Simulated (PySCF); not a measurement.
C4H11BO2Si2

```xyz
20

Si    2.4487    1.2791    0.4472
C     2.3177   -0.6023    0.1813
Si    0.7499   -1.4190    0.8789
C    -0.7570   -0.5968    0.1272
C    -1.2990   -0.9904   -1.0946
O    -2.2757   -0.4581   -1.6861
B    -2.9868    0.7765   -1.1006
O    -2.3950    1.1075    0.2830
C    -1.4086    0.4722    0.7403
H     2.4271    1.5715    1.8828
H     1.3267    1.9511   -0.2125
H     3.7091    1.7604   -0.1256
H     2.3721   -0.8033   -0.8897
H     3.1918   -1.0830    0.6199
H     0.6819   -1.2590    2.3358
H     0.7137   -2.8467    0.5323
H    -0.8625   -1.8509   -1.6085
H    -4.1325    0.5001   -0.9517
H    -2.7664    1.6988   -1.8202
H    -1.0602    0.8033    1.7219
```

Geometry: GFN2-xTB.

Computed with PBE0/pcSseg-1, SCF density, gas phase, non-relativistic (PySCF 2.14.0).

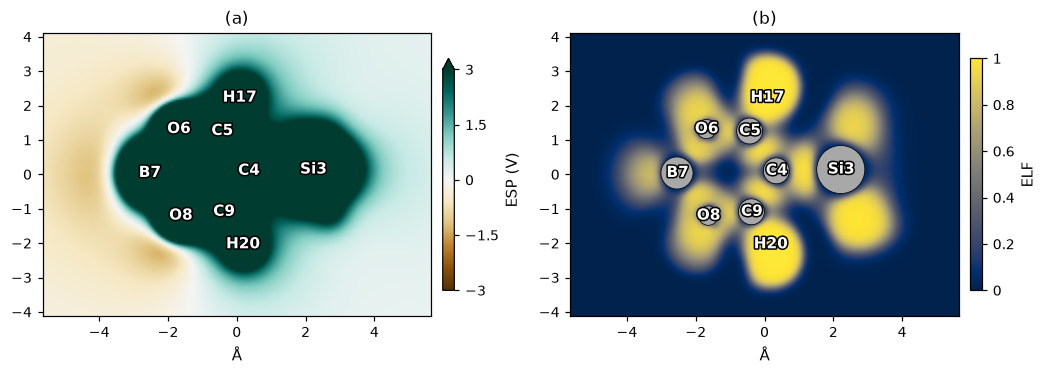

Figure 1. (a) electrostatic potential; (b) electron localisation function on the plane of atoms Si3, C4 and C5. Grey discs cover the atomic cores in the ELF map.

> Read the bonding off the picture.

The plane passes through Si, C, O, B and H nuclei. C–O (1.26 Å): the ELF peaks at about 0.85 between the atoms; a short, strongly polar bond. C–C (1.39 Å): the ELF peaks at about 0.95 between the atoms, as expected for a covalent bond. B–O (1.54 Å): the ELF peaks at about 0.90 between the atoms, as expected for a polar covalent bond. C–Si (1.87 Å): the ELF peaks at about 0.95 between the atoms, as expected for localised, covalent bonding. C–H (1.09 Å): the ELF climbs to about 1 towards the hydrogen, as it does in any bond to H; a covalent bond by its length. The ELF also peaks beside O8 and O6, away from the bonds: lone-pair regions. In this plane, outside the dense part of the molecule, the potential is most negative (−1.3 V) near O8.

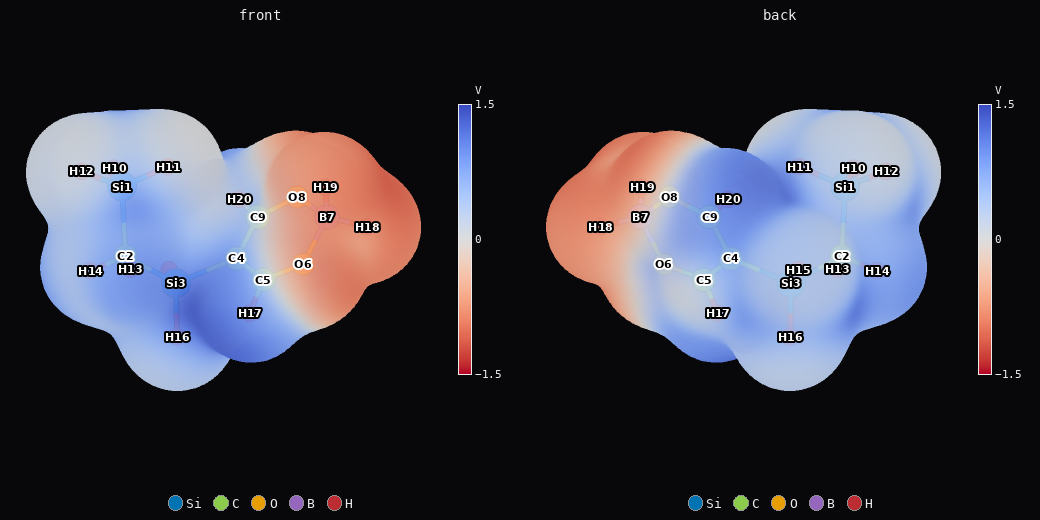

Figure 2. The electrostatic potential painted on the density surface at 0.001 e/bohr³, seen from the front and from behind; the colour scale runs from red (negative) to blue (positive).

> Which sites attract a positive test charge, and which a negative one?

A positive charge is drawn to the negative regions and a negative charge to the positive ones. The most negative region (about −1.1 V) lies over H18 and H19, the most positive (about +1.3 V) over Si3, C5 and H17.

> What dipole moment does the calculation give?

Its dipole moment is 4.50 D.

Time and hardware: the PBE0/pcSseg-1 NMR shielding run behind this (20 atoms in its input) needed 3.2 min on one thread of AMD EPYC, with a peak memory of 0.99 GiB. The host was shared, so the time is rough.
